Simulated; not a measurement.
## Single-point calculation, with input and output: AsH2

The run: single-point calculation of AsH2, multiplicity 2. Method and program: MP2/def2-TZVPP, UHF.

The geometry was optimised with PBE0/def2-SVP.

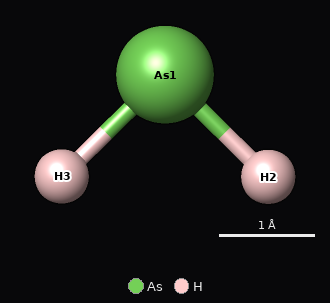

The structure as given in the input (ball-and-stick view, seen on its broad side; atoms are numbered from 1 in the order of the input). Bond lengths as drawn: As–H 1.53 Å.

Key numbers:

| quantity | value |
| --- | --- |
| outcome | converged |
| total energy | −2235.595792 hartree |
| SCF energy | −2235.342371 hartree |
| MP2 energy | −2235.595792 hartree |
| correlation energy | −0.253421 hartree |
| basis functions | 76 |
| ⟨S²⟩ | 0.765 |
| SCF solution under orbital rotations | stable |
| hardware | 1 thread of Intel Xeon @ 2.50GHz (Skylake/Cascade Lake), 32 GiB of memory available, shared host |
| wall time | 0.93 s |
| peak memory | 0.12 GiB |

Input file:
```yaml
crystal:
  periodic: [false, false, false]
  atoms:
    - {symbol: As, position_ang: [-0.217405, 0.499001, -0.345890]}
    - {symbol: H, position_ang: [-1.061951, -0.710441, 0.058856]}
    - {symbol: H, position_ang: [0.929457, -0.418960, -0.772366]}
basis:
  gaussian: {orbitals: def2-TZVPP}
magnetization: {spin_polarized: true, initial_magnetization: 1}
total_charge: 0
correlation: {method: mp2, frozen_orbitals: {As: 9, H: 0}}
```

Run as:
```bash
dft run in.yaml --threads 1 --pin off --max-ram 3480MiB --events-out events.jsonl --progress --plain --runs-dir runs
```

Log:
```
Functional definition: HF
  name "HF"
  exchange = exact_x
  correlation = 0
468 factors; integrals over basis functions are off by at most 8.6e-4 eV
mean field evaluation 1: about -60826.3267 eV, gradient 6.0e0 eV
mean field evaluation 2: about -60826.3269 eV, gradient 6.0e0 eV
mean field evaluation 4: about -60826.7591 eV, gradient 7.6e-1 eV
mean field evaluation 8: about -60826.7647 eV, gradient 1.3e-3 eV
mean field -60826.76465176 eV, -2235.3423710902 hartree, gradient 3.0e-6 eV, S^2 0.765369; 0 other end points of the search recorded, 0 dependent functions left out
9 core orbitals not correlated: weight in the atoms' cores, before any rotation towards them, 1.000 or more for the frozen orbitals, at most 0.000 for the correlated occupied ones
reference -60826.76465176 eV, -2235.3423710902 hartree; 9, 8 occupied and 58, 59 virtual orbitals, 468 factors
second order -6.89593000 eV of doubles, -0.00000000 eV of singles
Total energy: -60833.66058176 eV, -2235.5957918434 hartree
```
